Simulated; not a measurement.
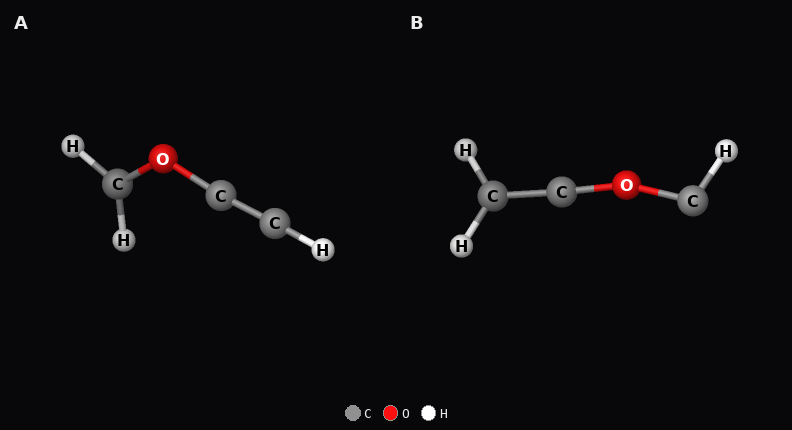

2 stationary structures of one formula. Charge +1, singlet. Geometries: PBE0-D4/def2-TZVP. Electronic energies: RHF-CCSD(T) (frozen core)/def2-TZVPP, without zero-point energy. No frequency run is at hand to confirm each as a minimum. Each is one conformer, not always the lowest.

Which structure is the most stable?

A is lowest (Cs); B lies 51.7 kcal/mol above it.

Give E(B) − E(A) in kcal/mol at these levels too: PBE0-D4/def2-TZVP; ωB97M-V/def2-TZVPP; PBE-D4/def2-TZVPP; B3LYP-D4/def2-TZVPP; RHF-CCSD(T) (frozen core)/def2-TZVPP; PBE0-D4/def2-TZVPP; r2SCAN-D4/def2-TZVPP.

```json
{"level": "PBE0-D4/def2-TZVP", "E(B) − E(A) (kcal/mol)": "+46.8"}
{"level": "ωB97M-V/def2-TZVPP", "E(B) − E(A) (kcal/mol)": "+48.6"}
{"level": "PBE-D4/def2-TZVPP", "E(B) − E(A) (kcal/mol)": "+42.1"}
{"level": "B3LYP-D4/def2-TZVPP", "E(B) − E(A) (kcal/mol)": "+45.8"}
{"level": "RHF-CCSD(T) (frozen core)/def2-TZVPP", "E(B) − E(A) (kcal/mol)": "+51.7"}
{"level": "PBE0-D4/def2-TZVPP", "E(B) − E(A) (kcal/mol)": "+46.7"}
{"level": "r2SCAN-D4/def2-TZVPP", "E(B) − E(A) (kcal/mol)": "+43.8"}
```

Time and hardware: 14 timed runs behind this (inputs of 7 atoms) took 1.1 to 27 s of wall time each (median 2.5 s), on 2 threads of Arm Neoverse V2. Among them: PBE-D4/def2-TZVPP (2 runs), 1.1 s each; PBE0-D4/def2-TZVP, 27 s. Each time covers all that its run computed. The hosts were shared with other jobs. The program was a development build.
